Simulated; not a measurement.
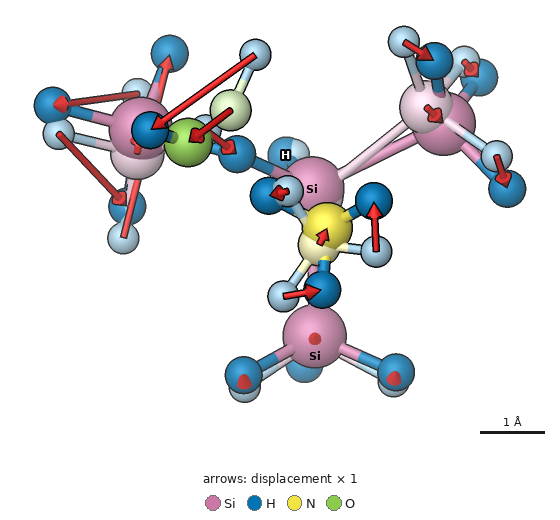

A constrained relaxation of Si4NH15O. The starting structure is drawn faded, the final one solid; red arrows show the displacements, at their true length. The two geometries are superimposed by the best rigid fit.

The picture is a ball-and-stick view, seen at a tilt.

The reaction that was planned forms Si1–N7, H6–O9, Si2–H8 and breaks Si1–Si2, H6–N7, H8–O9 (atoms numbered from 1 in input order).

All numbers below come from RKS PBE0-D4/def2-SVP. Set-up: held fixed: the distance between atoms 1 (Si) and 7 (N), the distance between atoms 6 (H) and 9 (O), the distance between atoms 2 (Si) and 8 (H), the distance between atoms 1 (Si) and 2 (Si), the distance between atoms 6 (H) and 7 (N), the distance between atoms 8 (H) and 9 (O), counting from 1; force threshold 0.04 eV/Å; at most 150 steps.

**Which element moves most?**

Hydrogen: up to 2.99 Å, against 1.09 Å for oxygen.

**What did the optimiser do to the structure, and how much energy did it gain?**

After 29 geometry steps the energy has fallen by 41.8 kcal/mol. The largest force component left free by the constraints goes from 0.58 to 0.034 eV/Å. The forces were under the threshold at step 26 (counted from 0), but the run went on from there. The atom that moves furthest after the best rigid fit is an H atom (2.99 Å). By element the largest moves are H 2.99 Å, O 1.09 Å, Si 0.46 Å, N 0.30 Å. Some distances before and after: O–Si 2.963 → 1.725 Å, H–Si 2.492 → 1.582 Å, H–Si 1.466 → 1.515 Å, H–Si 1.470 → 1.499 Å. New bonds form, among them: H–Si (2.49 → 1.58 Å), O–Si (2.96 → 1.72 Å). Bond angles that change, for instance: H–Si–H 114.4° → 148.7°, H–Si–H 124.4° → 91.1°, Si–Si–Si 130.8° → 116.1°.

Time and hardware: the PBE0-D4/def2-SVP run behind this (21 atoms in its input) needed 45 s on one NVIDIA H100 GPU, with 4 threads of AMD EPYC 7R13. Launch command: `dft run in.yaml --threads 4 --pin off --events-out ev --progress --plain --max-ram 46080MiB --backend cuda --devices 0, --max-vram 37GiB`. The host and GPU were shared with other jobs. The program was a development build.
